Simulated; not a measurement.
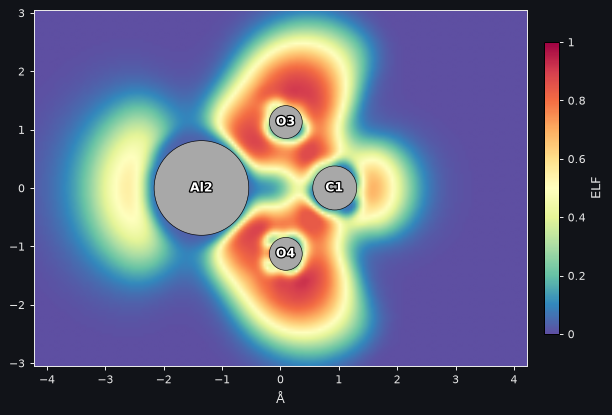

The picture shows: CH$_{3}$AlO$_{2}$ (charge −1, doublet). ELF on the plane of atoms O3, C1 and O4. Grey discs cover the atomic cores.

Geometry: r2SCAN-D4/def2-SVPD; the highest occupied orbital lies above zero, a sign that basis and functional describe the outermost electron poorly.

These are results of an electronic-structure code, isolated molecule in a Gaussian basis; Kohn-Sham density functional theory, functional PBE0, not measurements.

The calculation's input:

```
crystal:
  periodic: [false, false, false]
  atoms:
    - symbol: C
      position_ang: [0.977286, 2.866542, -0.396417]
    - symbol: Al
      position_ang: [-0.366919, 1.664651, -1.798951]
    - symbol: O
      position_ang: [-0.381875, 2.563217, -0.199419]
    - symbol: O
      position_ang: [1.357382, 2.261694, -1.607951]
    - symbol: H
      position_ang: [1.136236, 3.974848, -0.437399]
    - symbol: H
      position_ang: [1.593705, 2.467709, 0.450115]
    - symbol: H
      position_ang: [-0.577946, 0.035173, -1.710749]
basis:
  gaussian:
    orbitals: def2-TZVPD
output: {forces: true, orbitals: {seedname: orbitals}}
magnetization:
  spin_polarized: true
  initial_magnetization: 1
hamiltonian:
  xc: {name: PBE0}
total_charge: -1
```

Run with:

```sh
dft run input.yaml --threads 2 --pin off --max-ram 4350MiB --events-out events.jsonl --progress --plain --runs-dir runs
```

Interpret the plot.

Answer. The section cuts through C, Al and O sites.
C–O (1.41 Å): the ELF peaks at about 0.85 between the atoms: a polar covalent bond.
Al–O (1.83 Å): the ELF peaks at about 0.90 in the valence shell of O, 0.6 Å from its nucleus, and is about 0.50 at the midpoint.
C–Al (2.28 Å): the ELF is about 0.15 at the midpoint.
The ELF also peaks beside O4 and O3, away from the bonds: non-bonding electrons, paired or unpaired.

The run behind this (7 atoms in its input) took 24 s on 2 threads of AMD EPYC (Zen 3). The host was shared with other jobs. The program was a development build.
